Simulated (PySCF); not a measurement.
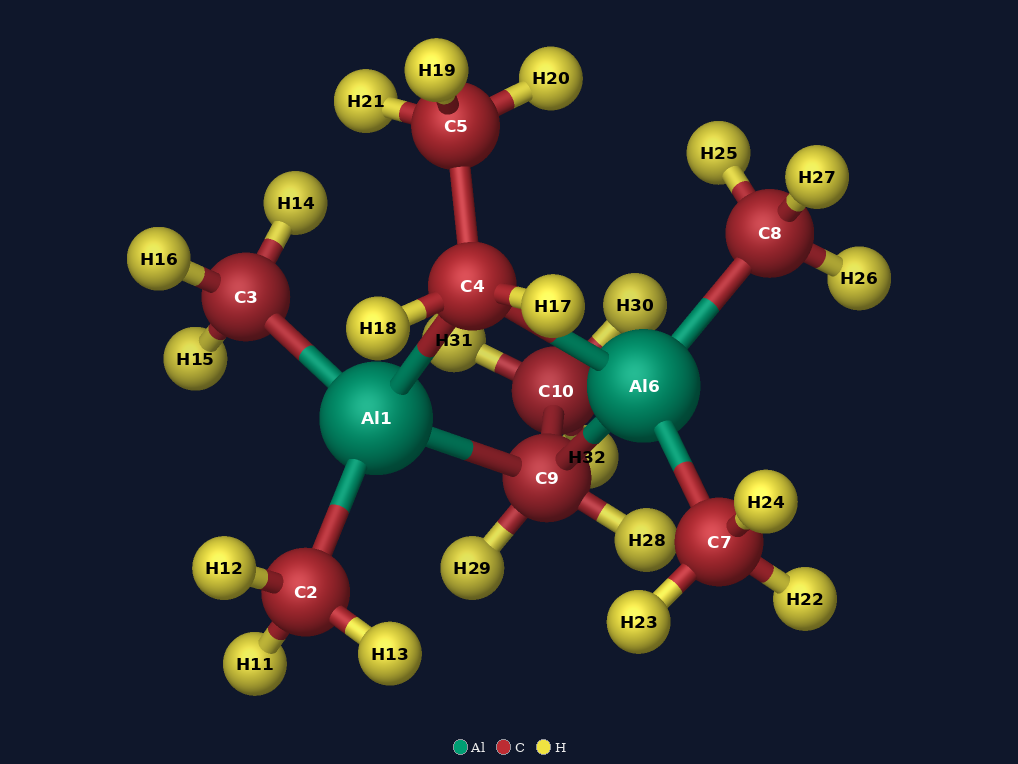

The computed structure is the end point of a PBE0-D3(BJ)/def2-SVP optimisation. No frequency run is at hand to confirm it as a minimum. Properties computed with delta-SCF UKS SCAN, pcX-2 on the ionised atom (unc-x2c-TZVPall on a metal), pcseg-1 elsewhere, spin-free X2C (PySCF 2.14.0).

Give the core-electron binding energies (to vacuum; p and d levels without spin–orbit splitting) of Al1 1s, Al1 2p, C2 1s, C4 1s, C5 1s.

```csv
atom,level,binding energy (eV)
Al1,1s,1565.5
Al1,2p,79.3
C2,1s,289.1
C4,1s,290.1
C5,1s,290.5
```

The PySCF run behind this (32 atoms in its input) took 3.2 min on 2 threads of AMD EPYC 7R43, with a peak memory of 1.8 GiB. The host was shared, so the time is rough.
